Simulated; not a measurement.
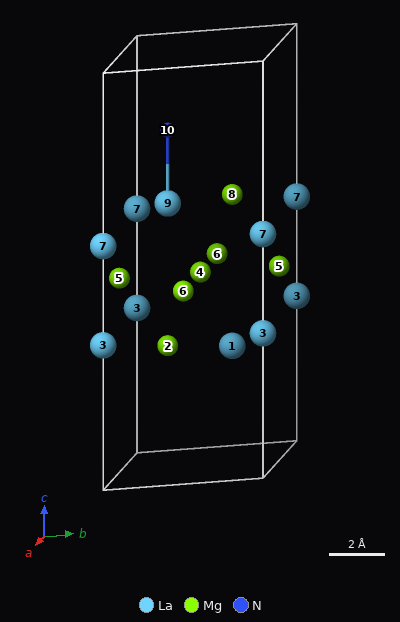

Figure 1. The input geometry (ball-and-stick view of the cell of the calculation, with the vacuum cut short, seen slightly off an axis; atoms are numbered from 1 in the order of the input). An atom can appear more than once, as a periodic image.

## Geometry relaxation of La4Mg5N (part 1 of 3)

The run: geometry relaxation of La4Mg5N (slab, 10 atoms in the cell). Method and program: DFT PBE, scalar-relativistic, plane waves, PAW, no spin polarisation.

The input holds or restrains some coordinates. Forces given for the steps count only the free coordinates. It belongs to a series of runs on one base structure; here: N over the place (0/4, 0/4) of the surface cell, its height relaxed. Figures and captions count atoms from 1; the log counts them from 0 in places.

## The program's output
```
Engine: dft, aarch64-unknown-linux-gnu
Pseudopotentials: kind: paw
Pseudopotential: La, paw, valence charge 11, recommended cutoff 420 eV (normal), La.paw
Pseudopotential: Mg, paw, valence charge 10, recommended cutoff 420 eV (normal), Mg.paw
Pseudopotential: N, paw, valence charge 5, recommended cutoff 420 eV (normal), N.paw
Functional definition: PBE
  parameter kappa = 0.804
  parameter beta = 0.06672455060314922
  exchange = pbe_x(kappa = kappa, mu = beta*pi^2/3)
  correlation = pbe_c(beta = beta)
Crystal: 10 atoms, lattice volume = 847.254 Å³
Basis set: ecut = 420 eV, 16591 PW (Γ), exchange–correlation on 90×90×360 points (8 copies of the dense FFT grid, shifted against one another)
Bands: 60, of which v1, the nominal top of the filled ones, is band 50 counted from 1 (49 counted from 0)
Symmetry: 6 space group operations
Space group: P3m1 (ITA 156), of the structure as read, at distance tolerance 9.5e-5 Å
k-points: 7 of 36 (time reversal used)
Non-local potential: La, projectors of the file, l = 0: 3, l = 1: 2, l = 2: 2, l = 3: 3
Non-local potential: Mg, projectors of the file, l = 0: 3, l = 1: 2, l = 2: 1
Non-local potential: N, projectors of the file, l = 0: 2, l = 1: 2, l = 2: 1
PAW form: soft (Blöchl's): semilocal exchange-correlation on the pseudo side does not see the compensation charge
PAW one-centre angular grid: La, 590 points (default); XC on 64 Gauss nodes
PAW one-centre angular grid: Mg, 110 points (default); XC on 64 Gauss nodes
PAW one-centre angular grid: N, 110 points (default); XC on 64 Gauss nodes
Initial density: superposition of atomic densities (neutral atoms: chi_scale 0, normalization atom), corrected by the library's trained network
Initial wavefunctions: pseudopotential atomic-orbital guess
Functional: x = pbe(κ = 0.804, μ = 0.2195149727645171), c = pbe(β = 0.06672455060314922)
SCF iter   1: F=—  HF=-34996.657033 eV  |F-HF|=—  |Δ(HF+E_count)|=         —  Δρ=3.43e-2  dr2=6.82e1  ethr=1.77e-3  p=-0.785 e·Å  D=-1.68e-1 V/Å  ΔV_dip=4.25 eV  dr2_dipole=2.73e1  V_vac-E_F(+/−)=6.87/2.62 eV  ⟨swp⟩=15.1  Hψ=2447  notcnv=0
efield: sawtooth ramp at fractional position 0.9891 (placed from the atoms, in the widest stretch of the axis that holds none; the zero of the levels goes with the place), width 0.0400; the density the first Hamiltonian is built on has a dipole p = -0.785 e·Å; the dipole correction subtracts the counter field D = -1.68e-1 V/Å, which shifts the + side's vacuum level by +4.25 eV against the − side's; the planar-averaged density in the ramp window peaks in size at 5.9e-6 e/Å³
preconditioner: auto → LDOS  [metal: Δε(μ)=0.016 eV  Ē_g=1.973 eV  σ=0.100 eV  W_gap=0.09  n_scr=92 (ndim 8)  ℏωp=6.4 eV  f_vac=0.571  D(μ)=22.02/eV (n_scr^D=148)  β→1.0]
SCF iter   2: F=—  HF=-34996.366784 eV  |F-HF|=—  |Δ(HF+E_count)|=   2.90e-1  Δρ=2.69e-2  dr2=7.08e0  ethr=1.77e-3  p=-0.714 e·Å  D=-1.52e-1 V/Å  ΔV_dip=3.86 eV  dr2_dipole=9.93e-1  V_vac-E_F(+/−)=6.82/2.96 eV  ⟨swp⟩=4.9  Hψ=794  notcnv=0
SCF iter   3: F=—  HF=-34996.075375 eV  |F-HF|=—  |Δ(HF+E_count)|=   2.91e-1  Δρ=1.36e-2  dr2=9.52e-1  ethr=1.77e-3  p=-0.711 e·Å  D=-1.52e-1 V/Å  ΔV_dip=3.85 eV  dr2_dipole=4.52e-2  V_vac-E_F(+/−)=6.77/2.92 eV  ⟨swp⟩=2.6  Hψ=493  notcnv=0
SCF iter   4: F=—  HF=-34996.178941 eV  |F-HF|=—  |Δ(HF+E_count)|=   1.04e-1  Δρ=1.68e-2  dr2=9.33e0  ethr=9.61e-4  p=-0.705 e·Å  D=-1.51e-1 V/Å  ΔV_dip=3.81 eV  dr2_dipole=3.13e0  V_vac-E_F(+/−)=6.68/2.86 eV  ⟨swp⟩=3.6  Hψ=691  notcnv=0  defer=3  recentre
SCF iter   5: F=—  HF=-34996.080107 eV  |F-HF|=—  |Δ(HF+E_count)|=   9.88e-2  Δρ=3.75e-3  dr2=5.88e-1  ethr=9.61e-4  p=-0.689 e·Å  D=-1.47e-1 V/Å  ΔV_dip=3.73 eV  dr2_dipole=2.22e-1  V_vac-E_F(+/−)=6.69/2.96 eV  ⟨swp⟩=2.4  Hψ=503  notcnv=0  defer=3
SCF iter   6: F=—  HF=-34996.089301 eV  |F-HF|=—  |Δ(HF+E_count)|=   9.19e-3  Δρ=8.00e-4  dr2=5.40e-2  ethr=5.94e-4  p=-0.697 e·Å  D=-1.49e-1 V/Å  ΔV_dip=3.77 eV  dr2_dipole=1.97e-2  V_vac-E_F(+/−)=6.70/2.93 eV  ⟨swp⟩=1.4  Hψ=419  notcnv=0  defer=4
SCF iter   7: F=—  HF=-34996.088322 eV  |F-HF|=—  |Δ(HF+E_count)|=   9.79e-4  Δρ=6.04e-4  dr2=1.47e-2  ethr=5.45e-5  p=-0.701 e·Å  D=-1.50e-1 V/Å  ΔV_dip=3.80 eV  dr2_dipole=5.28e-3  V_vac-E_F(+/−)=6.72/2.92 eV  ⟨swp⟩=2.0  Hψ=502  notcnv=0  defer=3
SCF iter   8: F=—  HF=-34996.088622 eV  |F-HF|=—  |Δ(HF+E_count)|=   3.00e-4  Δρ=2.39e-4  dr2=2.26e-3  ethr=1.48e-5  p=-0.702 e·Å  D=-1.50e-1 V/Å  ΔV_dip=3.80 eV  dr2_dipole=6.15e-4  V_vac-E_F(+/−)=6.72/2.92 eV  ⟨swp⟩=1.9  Hψ=472  notcnv=0  defer=3
SCF iter   9: F=—  HF=-34996.088735 eV  |F-HF|=—  |Δ(HF+E_count)|=   1.13e-4  Δρ=8.47e-5  dr2=4.31e-4  ethr=2.28e-6  p=-0.702 e·Å  D=-1.50e-1 V/Å  ΔV_dip=3.80 eV  dr2_dipole=1.66e-4  V_vac-E_F(+/−)=6.72/2.92 eV  ⟨swp⟩=2.0  Hψ=586  notcnv=0  defer=3
SCF iter  10: F=—  HF=-34996.088739 eV  |F-HF|=—  |Δ(HF+E_count)|=   3.67e-6  Δρ=3.59e-5  dr2=1.06e-4  ethr=4.36e-7  p=-0.701 e·Å  D=-1.50e-1 V/Å  ΔV_dip=3.80 eV  dr2_dipole=4.79e-5  V_vac-E_F(+/−)=6.71/2.92 eV  ⟨swp⟩=1.4  Hψ=442  notcnv=0  defer=3
SCF iter  11: F=-34996.088737 eV  HF=-34996.088739 eV  |F-HF|=1.53e-6  |Δ(HF+E_count)|=   3.61e-8  Δρ=8.21e-6  dr2=1.74e-6  ethr=1.01e-8  p=-0.701 e·Å  D=-1.50e-1 V/Å  ΔV_dip=3.79 eV  dr2_dipole=5.74e-7  V_vac-E_F(+/−)=6.71/2.92 eV  ⟨swp⟩=32.4  Hψ=4793  notcnv=0
SCF 1 converged in 11 iterations: F = -34996.088737 eV  dr2 = 1.74e-6
  greatest PAW one-centre occupation: 1.000 electrons in one spin orbital (limit 2), on the Mg atom at site 3 (counted from 0), in its partial waves of l = 0
relax step   1: F+E_penalty+E_count = -34996.08873705 eV  Δ(F+E_penalty+E_count) = +0.000e0 eV  max|allowed force component| = 3.063e0 eV/Å  Δτ_max = 0.0000 Å  (11 SCF iters, dr2 threshold 1.00e-5 eV, accepted)
Initial density: handed on by an earlier stage of this run
Initial wavefunctions: those handed on with the density
SCF iter   1: F=—  HF=-34996.967251 eV  |F-HF|=—  |Δ(HF+E_count)|=         —  Δρ=1.64e-2  dr2=1.27e1  ethr=3.10e-3  p=-0.701 e·Å  D=-1.50e-1 V/Å  ΔV_dip=3.79 eV  dr2_dipole=4.25e0  V_vac-E_F(+/−)=6.80/3.01 eV  ⟨swp⟩=2.0  Hψ=694  notcnv=0
efield: sawtooth ramp at fractional position 0.9891 (handed on by an earlier solve), width 0.0400; the density the first Hamiltonian is built on has a dipole p = -0.701 e·Å; the dipole correction subtracts the counter field D = -1.50e-1 V/Å, which shifts the + side's vacuum level by +3.79 eV against the − side's; the planar-averaged density in the ramp window peaks in size at 8.0e-7 e/Å³
preconditioner: auto → LDOS  [metal: Δε(μ)=0.033 eV  Ē_g=2.009 eV  σ=0.100 eV  W_gap=0.18  n_scr=92 (ndim 8)  ℏωp=6.4 eV  f_vac=0.576  D(μ)=15.14/eV (n_scr^D=80)  β→1.0]
SCF iter   2: F=—  HF=-34996.898995 eV  |F-HF|=—  |Δ(HF+E_count)|=   6.83e-2  Δρ=2.03e-2  dr2=1.92e1  ethr=3.10e-3  p=-0.752 e·Å  D=-1.61e-1 V/Å  ΔV_dip=4.07 eV  dr2_dipole=6.69e0  V_vac-E_F(+/−)=6.87/2.79 eV  ⟨swp⟩=3.0  Hψ=570  notcnv=0  defer=9
SCF iter   3: F=—  HF=-34996.737955 eV  |F-HF|=—  |Δ(HF+E_count)|=   1.61e-1  Δρ=2.47e-3  dr2=2.03e-1  ethr=3.10e-3  p=-0.726 e·Å  D=-1.55e-1 V/Å  ΔV_dip=3.93 eV  dr2_dipole=5.31e-2  V_vac-E_F(+/−)=6.83/2.90 eV  ⟨swp⟩=1.3  Hψ=408  notcnv=0  defer=10
SCF iter   4: F=—  HF=-34996.739465 eV  |F-HF|=—  |Δ(HF+E_count)|=   1.51e-3  Δρ=1.03e-3  dr2=2.70e-2  ethr=2.05e-4  p=-0.716 e·Å  D=-1.53e-1 V/Å  ΔV_dip=3.87 eV  dr2_dipole=9.14e-3  V_vac-E_F(+/−)=6.78/2.90 eV  ⟨swp⟩=2.0  Hψ=462  notcnv=0  defer=14
SCF iter   5: F=—  HF=-34996.739671 eV  |F-HF|=—  |Δ(HF+E_count)|=   2.06e-4  Δρ=1.04e-3  dr2=4.89e-2  ethr=2.73e-5  p=-0.711 e·Å  D=-1.52e-1 V/Å  ΔV_dip=3.85 eV  dr2_dipole=1.69e-2  V_vac-E_F(+/−)=6.75/2.90 eV  ⟨swp⟩=1.7  Hψ=457  notcnv=0  defer=11
SCF iter   6: F=—  HF=-34996.739450 eV  |F-HF|=—  |Δ(HF+E_count)|=   2.20e-4  Δρ=6.39e-4  dr2=2.33e-2  ethr=2.73e-5  p=-0.704 e·Å  D=-1.50e-1 V/Å  ΔV_dip=3.81 eV  dr2_dipole=7.99e-3  V_vac-E_F(+/−)=6.72/2.91 eV  ⟨swp⟩=1.0  Hψ=406  notcnv=0  defer=11
SCF iter   7: F=—  HF=-34996.739370 eV  |F-HF|=—  |Δ(HF+E_count)|=   8.02e-5  Δρ=1.55e-4  dr2=1.46e-3  ethr=2.35e-5  p=-0.703 e·Å  D=-1.50e-1 V/Å  ΔV_dip=3.81 eV  dr2_dipole=4.61e-4  V_vac-E_F(+/−)=6.71/2.91 eV  ⟨swp⟩=1.0  Hψ=406  notcnv=0  defer=11
SCF iter   8: F=-34996.739313 eV  HF=-34996.739350 eV  |F-HF|=3.64e-5  |Δ(HF+E_count)|=   2.03e-5  Δρ=2.78e-5  dr2=3.89e-5  ethr=1.01e-7  p=-0.702 e·Å  D=-1.50e-1 V/Å  ΔV_dip=3.80 eV  dr2_dipole=1.35e-5  V_vac-E_F(+/−)=6.70/2.90 eV  ⟨swp⟩=34.0  Hψ=5521  notcnv=0
SCF 2 converged in 8 iterations: F = -34996.739313 eV  dr2 = 3.89e-5
[... from here on the iterations of each SCF are left out, up to the last one ...]
relax step   2: F+E_penalty+E_count = -34996.73931349 eV  Δ(F+E_penalty+E_count) = -6.506e-1 eV  max|allowed force component| = 3.613e0 eV/Å  Δτ_max = 0.1950 Å  (8 SCF iters, dr2 threshold 1.00e-4 eV, accepted)
efield: sawtooth ramp at fractional position 0.9891 (handed on by an earlier solve), width 0.0400; the density the first Hamiltonian is built on has a dipole p = -0.702 e·Å; the dipole correction subtracts the counter field D = -1.50e-1 V/Å, which shifts the + side's vacuum level by +3.80 eV against the − side's; the planar-averaged density in the ramp window peaks in size at 7.8e-7 e/Å³
preconditioner: auto → LDOS  [metal: Δε(μ)=0.050 eV  Ē_g=2.048 eV  σ=0.100 eV  W_gap=0.26  n_scr=92 (ndim 8)  ℏωp=6.4 eV  f_vac=0.579  D(μ)=13.39/eV (n_scr^D=66)  β→1.0]
SCF 3 converged in 8 iterations: F = -34997.491740 eV  dr2 = 2.96e-5
relax step   3: F+E_penalty+E_count = -34997.49174047 eV  Δ(F+E_penalty+E_count) = -7.524e-1 eV  max|allowed force component| = 4.078e0 eV/Å  Δτ_max = 0.1950 Å  (8 SCF iters, dr2 threshold 1.00e-4 eV, accepted)
efield: sawtooth ramp at fractional position 0.9891 (handed on by an earlier solve), width 0.0400; the density the first Hamiltonian is built on has a dipole p = -0.699 e·Å; the dipole correction subtracts the counter field D = -1.49e-1 V/Å, which shifts the + side's vacuum level by +3.78 eV against the − side's; the planar-averaged density in the ramp window peaks in size at 8.8e-7 e/Å³
preconditioner: auto → LDOS  [metal: Δε(μ)=0.079 eV  Ē_g=2.099 eV  σ=0.100 eV  W_gap=0.40  n_scr=92 (ndim 8)  ℏωp=6.4 eV  f_vac=0.582  D(μ)=11.86/eV (n_scr^D=66)  β→1.0]
SCF 4 converged in 9 iterations: F = -34998.301522 eV  dr2 = 8.36e-6
relax step   4: F+E_penalty+E_count = -34998.30152239 eV  Δ(F+E_penalty+E_count) = -8.098e-1 eV  max|allowed force component| = 4.104e0 eV/Å  Δτ_max = 0.1950 Å  (9 SCF iters, dr2 threshold 1.00e-4 eV, accepted)
efield: sawtooth ramp at fractional position 0.9891 (handed on by an earlier solve), width 0.0400; the density the first Hamiltonian is built on has a dipole p = -0.684 e·Å; the dipole correction subtracts the counter field D = -1.46e-1 V/Å, which shifts the + side's vacuum level by +3.70 eV against the − side's; the planar-averaged density in the ramp window peaks in size at 7.9e-7 e/Å³
preconditioner: auto → LDOS  [metal: Δε(μ)=0.086 eV  Ē_g=2.801 eV  σ=0.100 eV  W_gap=0.44  n_scr=92 (ndim 8)  ℏωp=6.6 eV  f_vac=0.586  D(μ)=10.91/eV (n_scr^D=54)  β→1.0]
SCF 5 converged in 8 iterations: F = -34999.012184 eV  dr2 = 7.47e-6
  Residual-converged pass: ⟨swp⟩=1.0  Hψ=448  notcnv=0  max |occ|·‖R‖ = 6.9e-9 eV (tolerance 1.0e-8 eV)  dr2=7.47e-6  dr2_onsite=5.09e-8  max |Δocc| = 2.8e-11
relax step   5: F+E_penalty+E_count = -34999.01218356 eV  Δ(F+E_penalty+E_count) = -7.107e-1 eV  max|allowed force component| = 2.882e0 eV/Å  Δτ_max = 0.1950 Å  (8 SCF iters, dr2 threshold 1.00e-4 eV, accepted)
efield: sawtooth ramp at fractional position 0.9891 (handed on by an earlier solve), width 0.0400; the density the first Hamiltonian is built on has a dipole p = -0.645 e·Å; the dipole correction subtracts the counter field D = -1.38e-1 V/Å, which shifts the + side's vacuum level by +3.49 eV against the − side's; the planar-averaged density in the ramp window peaks in size at 7.6e-7 e/Å³
preconditioner: auto → LDOS  [metal: Δε(μ)=0.088 eV  Ē_g=2.829 eV  σ=0.100 eV  W_gap=0.45  n_scr=92 (ndim 8)  ℏωp=6.6 eV  f_vac=0.590  D(μ)=10.63/eV (n_scr^D=54)  β→1.0]
SCF 6 converged in 7 iterations: F = -34999.255895 eV  dr2 = 3.01e-5
relax step   6: F+E_penalty+E_count = -34999.25589488 eV  Δ(F+E_penalty+E_count) = -2.437e-1 eV  max|allowed force component| = 1.003e0 eV/Å  Δτ_max = 0.1937 Å  (7 SCF iters, dr2 threshold 1.00e-4 eV, accepted)
efield: sawtooth ramp at fractional position 0.9891 (handed on by an earlier solve), width 0.0400; the density the first Hamiltonian is built on has a dipole p = -0.576 e·Å; the dipole correction subtracts the counter field D = -1.23e-1 V/Å, which shifts the + side's vacuum level by +3.12 eV against the − side's; the planar-averaged density in the ramp window peaks in size at 7.0e-7 e/Å³
preconditioner: auto → LDOS  [metal: Δε(μ)=0.084 eV  Ē_g=2.686 eV  σ=0.100 eV  W_gap=0.44  n_scr=92 (ndim 8)  ℏωp=6.6 eV  f_vac=0.591  D(μ)=10.94/eV (n_scr^D=54)  β→1.0]
SCF 7 converged in 5 iterations: F = -34999.272374 eV  dr2 = 1.45e-5
  Residual-converged pass: ⟨swp⟩=1.1  Hψ=449  notcnv=0  max |occ|·‖R‖ = 7.1e-9 eV (tolerance 1.0e-8 eV)  dr2=1.45e-5  dr2_onsite=2.31e-7  max |Δocc| = 7.1e-11
```

Cost: the PBE relaxation behind this (10 atoms in its input) took 1.7 min of wall time on 4 threads of Arm Neoverse V2, with a peak memory of 1.5 GiB. Command: `dft run input.yaml --threads 4 --pin off --max-ram 10240MiB --backend cpu --events-out ev --progress --plain --runs-dir out`. The host was shared, so the time is rough. The program was a development build.
